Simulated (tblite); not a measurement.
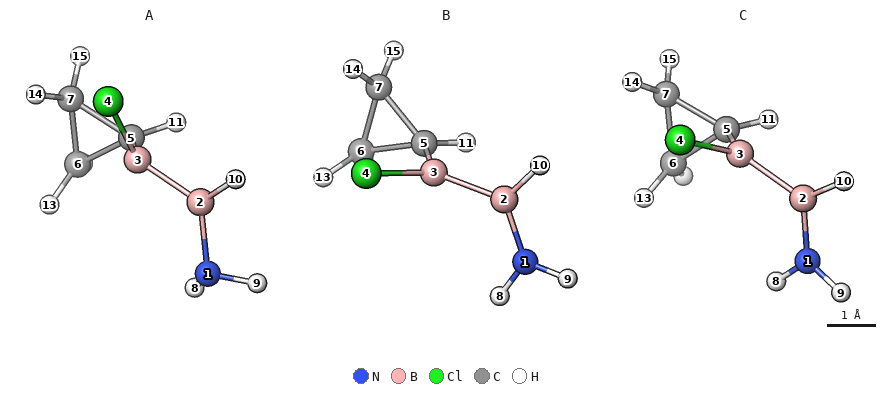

3 geometries from one relaxation of C3H8B2ClN, in shuffled order. Style: ball-and-stick. Shown from a free direction.

All numbers below come from tblite 0.8.0, GFN2-xTB geometry optimisation, gas phase. 

### Order the frames from highest to lowest energy.

A, C, B. They are steps 0, 35, 105, at +140.5 kJ/mol, +6.53 kJ/mol relative to the last. The atom that moves furthest after the best rigid fit is the Cl atom (1.75 Å). By element the largest moves are Cl 1.75 Å, H 0.77 Å, N 0.50 Å, C 0.39 Å, B 0.31 Å. Near-neighbour distances that change, for instance: B–N 1.517 → 1.384 Å, B–Cl 1.844 → 1.733 Å, H–N 1.053 → 1.007 Å, C–H 1.122 → 1.080 Å. Among the angles between lasting bonds that change: B–N–H 105.8° → 124.0°, B–N–H 112.6° → 124.0°, B–C–C 111.7° → 121.1°. The energy falls by 140.5 kJ/mol in 105 geometry steps.

Cost: the GFN2-xTB geometry optimisation behind this (15 atoms in its input) took 1.1 s of wall time on one thread of Arm Neoverse N1, with a peak memory of 0.18 GiB. The host was shared with other jobs, which can slow a run.
